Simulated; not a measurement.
## GeH2Cl3F: molecular dynamics (part 1 of 5)

System: GeH2Cl3F.
Method: RKS PBE0/def2-SVP.

It belongs to a series of runs on one base structure; here: dynamics from the highest image of the converged band. Figures and captions count atoms from 1; the log counts them from 0 in places.

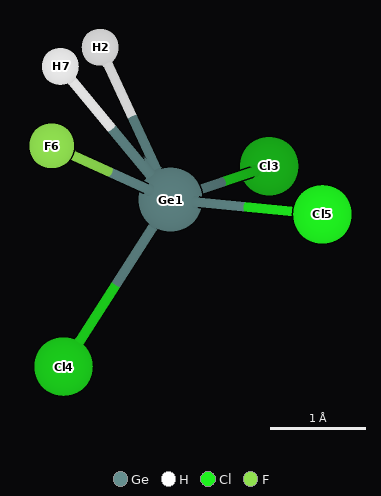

The structure as given in the input (ball-and-stick view, seen at a tilt; atoms are numbered from 1 in the order of the input). Sticks mark near contacts.

Input:
```yaml
crystal:
  periodic: [false, false, false]
  atoms:
    - { symbol: Ge, position_ang: [-0.334979, -0.029189, -0.076614] }
    - { symbol: H, position_ang: [0.197049, 0.075007, 1.64093] }
    - { symbol: Cl, position_ang: [1.795026, -0.147501, -0.461119] }
    - { symbol: Cl, position_ang: [-0.896222, 1.759494, -1.081513] }
    - { symbol: Cl, position_ang: [-1.049278, -1.870167, -0.869] }
    - { symbol: F, position_ang: [-1.848494, 0.101032, 1.159756] }
    - { symbol: H, position_ang: [-0.748701, 0.111322, 1.751358] }
basis:
  gaussian: { orbitals: def2-SVP }
hamiltonian:
  xc: pbe0
md:
  timestep: 0.5
  n_steps: 200
  ensemble: nve
  temperature: 300.0
  initial_velocities: maxwell_boltzmann
  seed: 2903
```

Command:
```bash
dft run input.yaml --threads 4 --pin off --max-ram 5120MiB --backend cpu --events-out ev --progress --plain --runs-dir out
```

Output:
```
Engine: dft, x86_64-unknown-linux-gnu
Functional definition: PBE0
  parameter a = 0.25
  parameter kappa = 0.804
  parameter beta = 0.06672455060314922
  exchange = (1 - a)*pbe_x(kappa = kappa, mu = beta*pi^2/3) + a*exact_x
  correlation = pbe_c(beta = beta)
1095 factors; integrals over basis functions are off by at most 4.8e-4 eV
mean field evaluation 1: about -96792.0463 eV, gradient 3.6e1 eV
mean field evaluation 2: about -96787.4118 eV, gradient 6.5e1 eV
mean field evaluation 4: about -96794.3045 eV, gradient 2.2e0 eV
mean field evaluation 8: about -96794.3314 eV, gradient 5.5e-2 eV
mean field evaluation 16: about -96794.3314 eV, gradient 1.6e-5 eV
mean field -96794.33140738 eV, -3557.1260696671 hartree, gradient 1.6e-5 eV, S^2 0.000000; 0 other end points of the search recorded, 0 dependent functions left out
the calculation of the forces begins
reference -96794.33142887 eV, -3557.1260704568 hartree; 47, 47 occupied and 63, 63 virtual orbitals, 1095 factors
md step     0: t =     0.00 fs  T =   300.0 K  F+E_penalty+E_count = -96794.33140738 eV  E_kin = 0.193890 eV  conserved = -96794.13751739 eV  (27 SCF iters)
these checks for a lower state are left out or cut short: starts, cluster_reference, orbital_swaps, neighbouring_geometries, increment
1095 factors; integrals over basis functions are off by at most 5.0e-4 eV
mean field -96794.33105680 eV, -3557.1260567835 hartree, gradient 8.5e-6 eV, S^2 0.000000; 0 other end points of the search recorded, 0 dependent functions left out
the calculation of the forces begins
reference -96794.33107829 eV, -3557.1260575730 hartree; 47, 47 occupied and 63, 63 virtual orbitals, 1095 factors
md step     1: t =     0.50 fs  T =   299.5 K  F+E_penalty+E_count = -96794.33105680 eV  E_kin = 0.193540 eV  conserved = -96794.13751639 eV  (25 SCF iters)
[... from here on the SCF iterations and repeated set-up lines of each step are left out, up to the last step ...]
md step     2: t =     1.00 fs  T =   297.9 K  F+E_penalty+E_count = -96794.33003946 eV  E_kin = 0.192527 eV  conserved = -96794.13751282 eV  (25 SCF iters)
md step     3: t =     1.50 fs  T =   295.4 K  F+E_penalty+E_count = -96794.32841323 eV  E_kin = 0.190906 eV  conserved = -96794.13750738 eV  (25 SCF iters)
md step     4: t =     2.00 fs  T =   292.1 K  F+E_penalty+E_count = -96794.32626628 eV  E_kin = 0.188766 eV  conserved = -96794.13750076 eV  (25 SCF iters)
md step     5: t =     2.50 fs  T =   288.1 K  F+E_penalty+E_count = -96794.32370530 eV  E_kin = 0.186212 eV  conserved = -96794.13749379 eV  (25 SCF iters)
md step     6: t =     3.00 fs  T =   283.7 K  F+E_penalty+E_count = -96794.32084263 eV  E_kin = 0.183355 eV  conserved = -96794.13748715 eV  (25 SCF iters)
md step     7: t =     3.50 fs  T =   279.0 K  F+E_penalty+E_count = -96794.31778468 eV  E_kin = 0.180303 eV  conserved = -96794.13748154 eV  (25 SCF iters)
md step     8: t =     4.00 fs  T =   274.1 K  F+E_penalty+E_count = -96794.31462217 eV  E_kin = 0.177145 eV  conserved = -96794.13747734 eV  (25 SCF iters)
md step     9: t =     4.50 fs  T =   269.1 K  F+E_penalty+E_count = -96794.31142389 eV  E_kin = 0.173949 eV  conserved = -96794.13747469 eV  (25 SCF iters)
md step    10: t =     5.00 fs  T =   264.2 K  F+E_penalty+E_count = -96794.30823409 eV  E_kin = 0.170760 eV  conserved = -96794.13747369 eV  (25 SCF iters)
md step    11: t =     5.50 fs  T =   259.3 K  F+E_penalty+E_count = -96794.30507274 eV  E_kin = 0.167599 eV  conserved = -96794.13747373 eV  (25 SCF iters)
md step    12: t =     6.00 fs  T =   254.5 K  F+E_penalty+E_count = -96794.30194082 eV  E_kin = 0.164466 eV  conserved = -96794.13747454 eV  (25 SCF iters)
md step    13: t =     6.50 fs  T =   249.7 K  F+E_penalty+E_count = -96794.29882688 eV  E_kin = 0.161351 eV  conserved = -96794.13747555 eV  (25 SCF iters)
md step    14: t =     7.00 fs  T =   244.8 K  F+E_penalty+E_count = -96794.29571643 eV  E_kin = 0.158240 eV  conserved = -96794.13747611 eV  (25 SCF iters)
md step    15: t =     7.50 fs  T =   240.0 K  F+E_penalty+E_count = -96794.29260208 eV  E_kin = 0.155126 eV  conserved = -96794.13747562 eV  (25 SCF iters)
md step    16: t =     8.00 fs  T =   235.2 K  F+E_penalty+E_count = -96794.28949342 eV  E_kin = 0.152020 eV  conserved = -96794.13747355 eV  (25 SCF iters)
md step    17: t =     8.50 fs  T =   230.5 K  F+E_penalty+E_count = -96794.28642512 eV  E_kin = 0.148956 eV  conserved = -96794.13746957 eV  (25 SCF iters)
md step    18: t =     9.00 fs  T =   225.9 K  F+E_penalty+E_count = -96794.28346232 eV  E_kin = 0.145999 eV  conserved = -96794.13746356 eV  (25 SCF iters)
md step    19: t =     9.50 fs  T =   221.6 K  F+E_penalty+E_count = -96794.28070283 eV  E_kin = 0.143247 eV  conserved = -96794.13745570 eV  (24 SCF iters)
md step    20: t =    10.00 fs  T =   217.9 K  F+E_penalty+E_count = -96794.27827532 eV  E_kin = 0.140829 eV  conserved = -96794.13744607 eV  (25 SCF iters)
md step    21: t =    10.50 fs  T =   214.9 K  F+E_penalty+E_count = -96794.27633598 eV  E_kin = 0.138901 eV  conserved = -96794.13743492 eV  (28 SCF iters)
md step    22: t =    11.00 fs  T =   213.0 K  F+E_penalty+E_count = -96794.27506401 eV  E_kin = 0.137641 eV  conserved = -96794.13742270 eV  (25 SCF iters)
md step    23: t =    11.50 fs  T =   212.4 K  F+E_penalty+E_count = -96794.27465758 eV  E_kin = 0.137248 eV  conserved = -96794.13740935 eV  (25 SCF iters)
md step    24: t =    12.00 fs  T =   213.4 K  F+E_penalty+E_count = -96794.27533279 eV  E_kin = 0.137939 eV  conserved = -96794.13739385 eV  (25 SCF iters)
md step    25: t =    12.50 fs  T =   216.5 K  F+E_penalty+E_count = -96794.27733021 eV  E_kin = 0.139953 eV  conserved = -96794.13737742 eV  (31 SCF iters)
md step    26: t =    13.00 fs  T =   222.1 K  F+E_penalty+E_count = -96794.28091647 eV  E_kin = 0.143558 eV  conserved = -96794.13735886 eV  (31 SCF iters)
md step    27: t =    13.50 fs  T =   230.6 K  F+E_penalty+E_count = -96794.28639409 eV  E_kin = 0.149056 eV  conserved = -96794.13733824 eV  (31 SCF iters)
md step    28: t =    14.00 fs  T =   242.6 K  F+E_penalty+E_count = -96794.29410221 eV  E_kin = 0.156786 eV  conserved = -96794.13731659 eV  (30 SCF iters)
md step    29: t =    14.50 fs  T =   258.6 K  F+E_penalty+E_count = -96794.30440451 eV  E_kin = 0.167108 eV  conserved = -96794.13729652 eV  (30 SCF iters)
md step    30: t =    15.00 fs  T =   279.1 K  F+E_penalty+E_count = -96794.31765273 eV  E_kin = 0.180369 eV  conserved = -96794.13728358 eV  (30 SCF iters)
md step    31: t =    15.50 fs  T =   304.5 K  F+E_penalty+E_count = -96794.33411148 eV  E_kin = 0.196824 eV  conserved = -96794.13728742 eV  (30 SCF iters)
md step    32: t =    16.00 fs  T =   335.0 K  F+E_penalty+E_count = -96794.35383063 eV  E_kin = 0.216509 eV  conserved = -96794.13732130 eV  (30 SCF iters)
md step    33: t =    16.50 fs  T =   369.9 K  F+E_penalty+E_count = -96794.37646688 eV  E_kin = 0.239066 eV  conserved = -96794.13740089 eV  (27 SCF iters)
md step    34: t =    17.00 fs  T =   407.8 K  F+E_penalty+E_count = -96794.40108425 eV  E_kin = 0.263547 eV  conserved = -96794.13753694 eV  (27 SCF iters)
md step    35: t =    17.50 fs  T =   446.1 K  F+E_penalty+E_count = -96794.42603911 eV  E_kin = 0.288317 eV  conserved = -96794.13772192 eV  (27 SCF iters)
md step    36: t =    18.00 fs  T =   481.6 K  F+E_penalty+E_count = -96794.44915017 eV  E_kin = 0.311240 eV  conserved = -96794.13791055 eV  (27 SCF iters)
md step    37: t =    18.50 fs  T =   511.2 K  F+E_penalty+E_count = -96794.46841249 eV  E_kin = 0.330403 eV  conserved = -96794.13800976 eV  (27 SCF iters)
md step    38: t =    19.00 fs  T =   534.5 K  F+E_penalty+E_count = -96794.48333716 eV  E_kin = 0.345424 eV  conserved = -96794.13791271 eV  (28 SCF iters)
md step    39: t =    19.50 fs  T =   555.1 K  F+E_penalty+E_count = -96794.49635979 eV  E_kin = 0.358765 eV  conserved = -96794.13759519 eV  (25 SCF iters)
md step    40: t =    20.00 fs  T =   581.3 K  F+E_penalty+E_count = -96794.51290968 eV  E_kin = 0.375690 eV  conserved = -96794.13721954 eV  (25 SCF iters)
md step    41: t =    20.50 fs  T =   621.6 K  F+E_penalty+E_count = -96794.53882367 eV  E_kin = 0.401734 eV  conserved = -96794.13708990 eV  (25 SCF iters)
md step    42: t =    21.00 fs  T =   678.6 K  F+E_penalty+E_count = -96794.57599217 eV  E_kin = 0.438603 eV  conserved = -96794.13738901 eV  (26 SCF iters)
md step    43: t =    21.50 fs  T =   745.6 K  F+E_penalty+E_count = -96794.61988335 eV  E_kin = 0.481911 eV  conserved = -96794.13797199 eV  (25 SCF iters)
md step    44: t =    22.00 fs  T =   809.7 K  F+E_penalty+E_count = -96794.66176374 eV  E_kin = 0.523287 eV  conserved = -96794.13847631 eV  (25 SCF iters)
md step    45: t =    22.50 fs  T =   859.4 K  F+E_penalty+E_count = -96794.69403458 eV  E_kin = 0.555409 eV  conserved = -96794.13862584 eV  (26 SCF iters)
md step    46: t =    23.00 fs  T =   891.2 K  F+E_penalty+E_count = -96794.71440606 eV  E_kin = 0.576014 eV  conserved = -96794.13839168 eV  (25 SCF iters)
md step    47: t =    23.50 fs  T =   910.7 K  F+E_penalty+E_count = -96794.72648676 eV  E_kin = 0.588559 eV  conserved = -96794.13792735 eV  (26 SCF iters)
md step    48: t =    24.00 fs  T =   928.5 K  F+E_penalty+E_count = -96794.73754939 eV  E_kin = 0.600117 eV  conserved = -96794.13743265 eV  (26 SCF iters)
md step    49: t =    24.50 fs  T =   956.8 K  F+E_penalty+E_count = -96794.75543658 eV  E_kin = 0.618367 eV  conserved = -96794.13706945 eV  (25 SCF iters)
md step    50: t =    25.00 fs  T =  1004.2 K  F+E_penalty+E_count = -96794.78595639 eV  E_kin = 0.649018 eV  conserved = -96794.13693833 eV  (26 SCF iters)
md step    51: t =    25.50 fs  T =  1074.0 K  F+E_penalty+E_count = -96794.83121287 eV  E_kin = 0.694129 eV  conserved = -96794.13708403 eV  (26 SCF iters)
md step    52: t =    26.00 fs  T =  1162.6 K  F+E_penalty+E_count = -96794.88886658 eV  E_kin = 0.751370 eV  conserved = -96794.13749642 eV  (26 SCF iters)
md step    53: t =    26.50 fs  T =  1259.9 K  F+E_penalty+E_count = -96794.95234881 eV  E_kin = 0.814257 eV  conserved = -96794.13809174 eV  (25 SCF iters)
md step    54: t =    27.00 fs  T =  1351.7 K  F+E_penalty+E_count = -96795.01231086 eV  E_kin = 0.873631 eV  conserved = -96794.13867994 eV  (25 SCF iters)
md step    55: t =    27.50 fs  T =  1424.6 K  F+E_penalty+E_count = -96795.05971667 eV  E_kin = 0.920749 eV  conserved = -96794.13896752 eV  (26 SCF iters)
md step    56: t =    28.00 fs  T =  1472.5 K  F+E_penalty+E_count = -96795.09034590 eV  E_kin = 0.951658 eV  conserved = -96794.13868823 eV  (26 SCF iters)
md step    57: t =    28.50 fs  T =  1501.9 K  F+E_penalty+E_count = -96795.10855940 eV  E_kin = 0.970672 eV  conserved = -96794.13788692 eV  (25 SCF iters)
md step    58: t =    29.00 fs  T =  1530.5 K  F+E_penalty+E_count = -96795.12624684 eV  E_kin = 0.989152 eV  conserved = -96794.13709464 eV  (26 SCF iters)
md step    59: t =    29.50 fs  T =  1575.1 K  F+E_penalty+E_count = -96795.15492657 eV  E_kin = 1.017959 eV  conserved = -96794.13696773 eV  (25 SCF iters)
md step    60: t =    30.00 fs  T =  1638.3 K  F+E_penalty+E_count = -96795.19642368 eV  E_kin = 1.058821 eV  conserved = -96794.13760258 eV  (26 SCF iters)
md step    61: t =    30.50 fs  T =  1706.8 K  F+E_penalty+E_count = -96795.24153995 eV  E_kin = 1.103116 eV  conserved = -96794.13842409 eV  (26 SCF iters)
md step    62: t =    31.00 fs  T =  1762.9 K  F+E_penalty+E_count = -96795.27818418 eV  E_kin = 1.139365 eV  conserved = -96794.13881967 eV  (26 SCF iters)
md step    63: t =    31.50 fs  T =  1797.5 K  F+E_penalty+E_count = -96795.30037046 eV  E_kin = 1.161737 eV  conserved = -96794.13863321 eV  (27 SCF iters)
md step    64: t =    32.00 fs  T =  1814.6 K  F+E_penalty+E_count = -96795.31087553 eV  E_kin = 1.172786 eV  conserved = -96794.13808971 eV  (26 SCF iters)
md step    65: t =    32.50 fs  T =  1826.7 K  F+E_penalty+E_count = -96795.31812817 eV  E_kin = 1.180627 eV  conserved = -96794.13750074 eV  (25 SCF iters)
md step    66: t =    33.00 fs  T =  1848.0 K  F+E_penalty+E_count = -96795.33145718 eV  E_kin = 1.194366 eV  conserved = -96794.13709143 eV  (25 SCF iters)
md step    67: t =    33.50 fs  T =  1888.4 K  F+E_penalty+E_count = -96795.35743026 eV  E_kin = 1.220452 eV  conserved = -96794.13697795 eV  (26 SCF iters)
md step    68: t =    34.00 fs  T =  1950.6 K  F+E_penalty+E_count = -96795.39786416 eV  E_kin = 1.260668 eV  conserved = -96794.13719646 eV  (25 SCF iters)
md step    69: t =    34.50 fs  T =  2029.2 K  F+E_penalty+E_count = -96795.44921026 eV  E_kin = 1.311497 eV  conserved = -96794.13771339 eV  (26 SCF iters)
md step    70: t =    35.00 fs  T =  2111.7 K  F+E_penalty+E_count = -96795.50318641 eV  E_kin = 1.364786 eV  conserved = -96794.13840027 eV  (28 SCF iters)
md step    71: t =    35.50 fs  T =  2181.7 K  F+E_penalty+E_count = -96795.54900265 eV  E_kin = 1.410007 eV  conserved = -96794.13899522 eV  (29 SCF iters)
md step    72: t =    36.00 fs  T =  2225.7 K  F+E_penalty+E_count = -96795.57760466 eV  E_kin = 1.438467 eV  conserved = -96794.13913798 eV  (29 SCF iters)
md step    73: t =    36.50 fs  T =  2241.3 K  F+E_penalty+E_count = -96795.58713088 eV  E_kin = 1.448540 eV  conserved = -96794.13859070 eV  (29 SCF iters)
md step    74: t =    37.00 fs  T =  2241.2 K  F+E_penalty+E_count = -96795.58606773 eV  E_kin = 1.448467 eV  conserved = -96794.13760049 eV  (28 SCF iters)
md step    75: t =    37.50 fs  T =  2247.0 K  F+E_penalty+E_count = -96795.58915431 eV  E_kin = 1.452231 eV  conserved = -96794.13692379 eV  (28 SCF iters)
md step    76: t =    38.00 fs  T =  2273.2 K  F+E_penalty+E_count = -96795.60631053 eV  E_kin = 1.469161 eV  conserved = -96794.13714989 eV  (28 SCF iters)
md step    77: t =    38.50 fs  T =  2315.1 K  F+E_penalty+E_count = -96795.63430037 eV  E_kin = 1.496279 eV  conserved = -96794.13802184 eV  (28 SCF iters)
md step    78: t =    39.00 fs  T =  2354.3 K  F+E_penalty+E_count = -96795.66032477 eV  E_kin = 1.521573 eV  conserved = -96794.13875189 eV  (28 SCF iters)
md step    79: t =    39.50 fs  T =  2374.2 K  F+E_penalty+E_count = -96795.67331751 eV  E_kin = 1.534466 eV  conserved = -96794.13885153 eV  (29 SCF iters)
md step    80: t =    40.00 fs  T =  2372.0 K  F+E_penalty+E_count = -96795.67143402 eV  E_kin = 1.533031 eV  conserved = -96794.13840338 eV  (28 SCF iters)
md step    81: t =    40.50 fs  T =  2357.3 K  F+E_penalty+E_count = -96795.66130594 eV  E_kin = 1.523544 eV  conserved = -96794.13776195 eV  (29 SCF iters)
md step    82: t =    41.00 fs  T =  2345.1 K  F+E_penalty+E_count = -96795.65285830 eV  E_kin = 1.515616 eV  conserved = -96794.13724269 eV  (29 SCF iters)
md step    83: t =    41.50 fs  T =  2347.7 K  F+E_penalty+E_count = -96795.65434053 eV  E_kin = 1.517324 eV  conserved = -96794.13701648 eV  (26 SCF iters)
md step    84: t =    42.00 fs  T =  2370.9 K  F+E_penalty+E_count = -96795.66942381 eV  E_kin = 1.532287 eV  conserved = -96794.13713689 eV  (29 SCF iters)
md step    85: t =    42.50 fs  T =  2411.6 K  F+E_penalty+E_count = -96795.69620681 eV  E_kin = 1.558628 eV  conserved = -96794.13757835 eV  (29 SCF iters)
md step    86: t =    43.00 fs  T =  2459.2 K  F+E_penalty+E_count = -96795.72764158 eV  E_kin = 1.589408 eV  conserved = -96794.13823382 eV  (29 SCF iters)
md step    87: t =    43.50 fs  T =  2498.1 K  F+E_penalty+E_count = -96795.75339632 eV  E_kin = 1.614518 eV  conserved = -96794.13887824 eV  (29 SCF iters)
md step    88: t =    44.00 fs  T =  2513.4 K  F+E_penalty+E_count = -96795.76359848 eV  E_kin = 1.624437 eV  conserved = -96794.13916123 eV  (29 SCF iters)
md step    89: t =    44.50 fs  T =  2499.7 K  F+E_penalty+E_count = -96795.75428495 eV  E_kin = 1.615525 eV  conserved = -96794.13876007 eV  (29 SCF iters)
md step    90: t =    45.00 fs  T =  2466.7 K  F+E_penalty+E_count = -96795.73195805 eV  E_kin = 1.594215 eV  conserved = -96794.13774347 eV  (29 SCF iters)
md step    91: t =    45.50 fs  T =  2437.3 K  F+E_penalty+E_count = -96795.71201064 eV  E_kin = 1.575219 eV  conserved = -96794.13679158 eV  (29 SCF iters)
md step    92: t =    46.00 fs  T =  2432.0 K  F+E_penalty+E_count = -96795.70851388 eV  E_kin = 1.571810 eV  conserved = -96794.13670364 eV  (29 SCF iters)
md step    93: t =    46.50 fs  T =  2452.9 K  F+E_penalty+E_count = -96795.72281430 eV  E_kin = 1.585298 eV  conserved = -96794.13751673 eV  (28 SCF iters)
md step    94: t =    47.00 fs  T =  2482.7 K  F+E_penalty+E_count = -96795.74300460 eV  E_kin = 1.604538 eV  conserved = -96794.13846690 eV  (29 SCF iters)
md step    95: t =    47.50 fs  T =  2500.3 K  F+E_penalty+E_count = -96795.75478532 eV  E_kin = 1.615932 eV  conserved = -96794.13885370 eV  (29 SCF iters)
md step    96: t =    48.00 fs  T =  2496.3 K  F+E_penalty+E_count = -96795.75191599 eV  E_kin = 1.613334 eV  conserved = -96794.13858242 eV  (29 SCF iters)
md step    97: t =    48.50 fs  T =  2475.9 K  F+E_penalty+E_count = -96795.73816224 eV  E_kin = 1.600190 eV  conserved = -96794.13797249 eV  (29 SCF iters)
md step    98: t =    49.00 fs  T =  2453.1 K  F+E_penalty+E_count = -96795.72282017 eV  E_kin = 1.585432 eV  conserved = -96794.13738792 eV  (29 SCF iters)
md step    99: t =    49.50 fs  T =  2441.7 K  F+E_penalty+E_count = -96795.71514256 eV  E_kin = 1.578096 eV  conserved = -96794.13704678 eV  (29 SCF iters)
md step   100: t =    50.00 fs  T =  2450.2 K  F+E_penalty+E_count = -96795.72059758 eV  E_kin = 1.583547 eV  conserved = -96794.13705042 eV  (29 SCF iters)
md step   101: t =    50.50 fs  T =  2478.3 K  F+E_penalty+E_count = -96795.73915208 eV  E_kin = 1.601750 eV  conserved = -96794.13740253 eV  (26 SCF iters)
md step   102: t =    51.00 fs  T =  2517.7 K  F+E_penalty+E_count = -96795.76518704 eV  E_kin = 1.627165 eV  conserved = -96794.13802172 eV  (31 SCF iters)
md step   103: t =    51.50 fs  T =  2553.3 K  F+E_penalty+E_count = -96795.78892331 eV  E_kin = 1.650214 eV  conserved = -96794.13870943 eV  (31 SCF iters)
md step   104: t =    52.00 fs  T =  2569.5 K  F+E_penalty+E_count = -96795.79977651 eV  E_kin = 1.660653 eV  conserved = -96794.13912320 eV  (31 SCF iters)
md step   105: t =    52.50 fs  T =  2557.4 K  F+E_penalty+E_count = -96795.79174962 eV  E_kin = 1.652860 eV  conserved = -96794.13888989 eV  (31 SCF iters)
md step   106: t =    53.00 fs  T =  2523.4 K  F+E_penalty+E_count = -96795.76885140 eV  E_kin = 1.630904 eV  conserved = -96794.13794708 eV  (31 SCF iters)
md step   107: t =    53.50 fs  T =  2489.0 K  F+E_penalty+E_count = -96795.74547687 eV  E_kin = 1.608613 eV  conserved = -96794.13686338 eV  (30 SCF iters)
md step   108: t =    54.00 fs  T =  2477.4 K  F+E_penalty+E_count = -96795.73768879 eV  E_kin = 1.601166 eV  conserved = -96794.13652318 eV  (30 SCF iters)
md step   109: t =    54.50 fs  T =  2496.2 K  F+E_penalty+E_count = -96795.75051688 eV  E_kin = 1.613315 eV  conserved = -96794.13720181 eV  (31 SCF iters)
md step   110: t =    55.00 fs  T =  2531.1 K  F+E_penalty+E_count = -96795.77408089 eV  E_kin = 1.635836 eV  conserved = -96794.13824455 eV  (30 SCF iters)
md step   111: t =    55.50 fs  T =  2559.1 K  F+E_penalty+E_count = -96795.79281919 eV  E_kin = 1.653973 eV  conserved = -96794.13884581 eV  (31 SCF iters)
md step   112: t =    56.00 fs  T =  2566.3 K  F+E_penalty+E_count = -96795.79733107 eV  E_kin = 1.658569 eV  conserved = -96794.13876178 eV  (31 SCF iters)
md step   113: t =    56.50 fs  T =  2553.4 K  F+E_penalty+E_count = -96795.78850314 eV  E_kin = 1.650257 eV  conserved = -96794.13824634 eV  (31 SCF iters)
```

The PBE0/def2-SVP dynamics run behind this (7 atoms in its input) took 5.7 min of wall time on 4 threads of Intel Xeon Platinum 8259CL (Skylake/Cascade Lake), with a peak memory of 0.32 GiB. The host was shared, and the program was a development build.
